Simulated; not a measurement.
## 1T-PdS2 bilayer, AA: dipole of the cell against applied field, fitted and tested on a withheld row

System: 1T-PdS2 bilayer, AA, 4 S and 2 Pd in the cell. Cell as run: a = 3.541, b = 3.541, c = 25.074 Å, angles 90.0, 90.0, 120.0°, 6 atoms. From the study “1T-PdS2 bilayer (AA) in a perpendicular field”.

Method: plane-wave DFT, PBE-D3(BJ), built-in PAW; response to a field along the normal, atoms held. The program's warnings: xc potential rough in thin density. There is no gap over 0.03 eV, with or without the field. The main runs have no spin polarisation; a magnetic state could lie lower and would change these results. The field series itself is without spin-orbit coupling.

Computed values, one withheld:

```csv
applied field (V/Å),dipole of the cell (e·Å)
-0.25,-0.1349
-0.03,-0.0162
0,0.0000
0.03,0.0162
0.15,?
0.25,0.1349
```

Q: Fit the rows given and predict the dipole of the cell at applied field = 0.15 V/Å.

**Law.** In a weak field the induced dipole is proportional to the field, so the points should lie on a straight line whose intercept is the permanent dipole. In symbols, p = c0 + c1 F, with dipole of the cell in e·Å.

**Fit.** Least squares on 5 rows: the means are 0 for F and 0 for the value; the sums about the means are Sxx = 0.1268 and Sxy = 0.068422. So c1 = Sxy/Sxx = 0.539606 and c0 = 0 − c1 × 0 = 0.

```csv
applied field (V/Å),computed,fit,computed − fit
-0.25,-0.1349,-0.13490,0.00000
-0.03,-0.0162,-0.01619,-0.00001
0,0.0000,0.00000,0.00000
0.03,0.0162,0.01619,0.00001
0.25,0.1349,0.13490,0.00000
```

The slope, 0.54 e Å²/V, is the response of the cell; times 14.40 eV Å it is a polarisability volume α of 7.77 Å³. Over the cell's area of 10.86 Å², 4πα/A = 8.99 Å, which in a slab model is d (1 − 1/ε).

**Prediction.** At applied field = 0.15 V/Å the law predicts 0.08094 e·Å. The computed value is 0.0809 e·Å, within one unit of its last digit of the prediction. The row lies between fitted rows, so this is an interpolation. The miss is of the size of the rounding of the printed values.

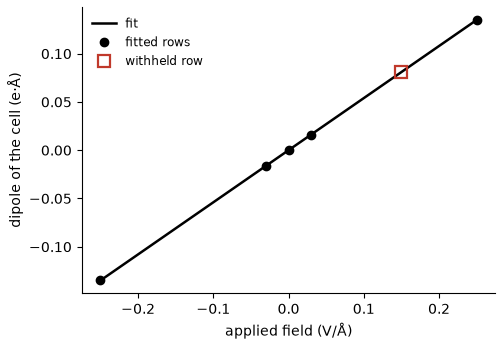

The rows, the fitted law and the withheld row.

Measured cost of this study's runs, whether or not they are used above (PBE-D3(BJ), PdS2, 6 atoms, k-mesh 18×18×1, cutoff 420 eV), all on 4 threads of Arm Neoverse V1, shared host:

| run | runs | wall time |
| --- | --- | --- |
| SCF, bands and DOS | 2 | 28 to 30 s each |
| SCF and bands | 4 | 19 s each |

[Logs are printed without paths, hosts, clocks, repeated set-up lines and the standing remarks that a program may print on its own settings, such as how far it seeks lower states.]

[Hosts, paths, dates, database ids (printed as entryN), source tags and the programs' standing remarks are cut or masked in the printed files.]

[Maps of the electrostatic potential energy from the program leave out the sawtooth potential of an applied field or a dipole correction, so their vacuum need not be flat; planar profiles and work functions include it.]
